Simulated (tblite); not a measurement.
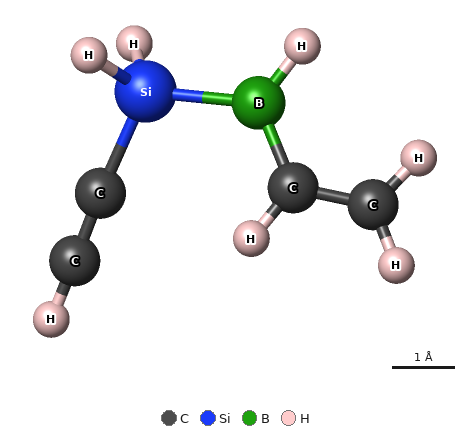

*The input geometry (ball-and-stick view, seen at a tilt).*

Bond lengths as drawn: B–C 1.54 Å, B–H 1.18 Å, B–Si 1.96 Å, C–C 1.20 to 1.34 Å, C–H 1.05 to 1.09 Å, C–Si 1.86 Å and H–Si 1.48 Å.

## Frequency calculation of C4H7BSi

The run: frequency calculation of C4H7BSi. Method and program: GFN2-xTB harmonic vibrations, gas phase (tblite 0.8.0).

The input
```
{"job": {"kind": "ir", "xc": "GFN2-xTB", "basis": "xTB"}, "charge": 0, "multiplicity": 1}
C      2.715542     1.321264     0.122844
C      2.135574     0.325184    -0.220477
Si     1.150237    -1.171102    -0.718531
B     -0.751806    -0.926986    -0.303938
C     -1.217662     0.250611     0.578889
C     -2.469694     0.714774     0.597585
H      3.239503     2.186243     0.415977
H      1.486541    -1.373409    -2.143250
H      1.786890    -2.291179     0.010156
H     -1.574621    -1.656139    -0.719180
H     -0.489035     0.788324     1.179834
H     -2.766514     1.581834     1.169569
H     -3.249344     0.251067     0.012793
```

The first line tells a small driver script what to run in tblite; the rest is the geometry in Å.

Run on 1 CPU thread, shared host.

Launch command:
```bash
OMP_NUM_THREADS=1 python <driver script> task.json out
```

What the program printed
```
mode    cm-1     km/mol
  1      33.0      1.56
  2      41.1      1.44
  3      70.3      0.18
  4     196.7      1.10
  5     206.7      0.96
  6     283.2      4.29
  7     332.8     16.26
  8     361.8     55.08
  9     465.3      3.02
 10     577.5     11.61
 11     631.9     21.65
 12     649.7     74.59
 13     675.5     20.57
 14     679.9     47.40
 15     683.9     43.80
 16     755.4    269.11
 17     800.7    253.15
 18     917.4     16.37
 19     932.3      6.82
 20    1036.9     10.67
 21    1073.4     22.02
 22    1091.5     24.03
 23    1309.1      2.08
 24    1412.9      6.65
 25    1629.3     52.06
 26    2115.7    458.08
 27    2144.9    321.40
 28    2203.9     16.73
 29    2605.1    129.55
 30    3010.6     37.02
 31    3069.3     34.11
 32    3095.4     44.33
 33    3344.5      6.44
```

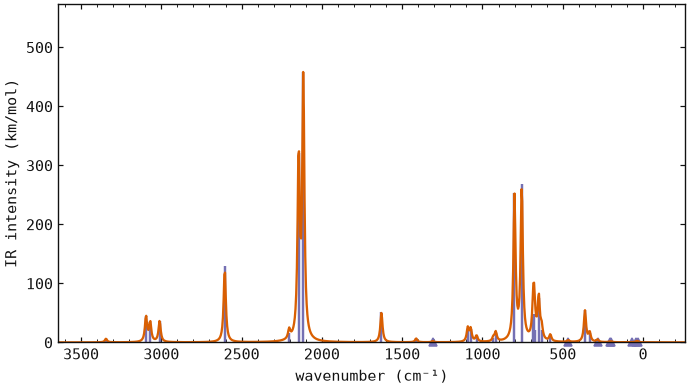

*Harmonic infrared spectrum, unscaled: sticks (degenerate modes added up, dark ones marked on the axis) with a Lorentzian envelope of 16 cm⁻¹ full width, scaled to the tallest stick.*

33 modes from 33 to 3344 cm⁻¹, none imaginary. The strongest line is at 2116 cm⁻¹ (458 km/mol).

Key numbers

- outcome: converged
- total energy: −406.7202 eV
- zero-point energy: 54.9490 kcal/mol
- peak memory: 0.17 GiB

The GFN2-xTB harmonic vibrations run behind this (13 atoms in its input) took 0.34 s of wall time on one thread of Arm Neoverse V1. The machine was shared with other jobs.
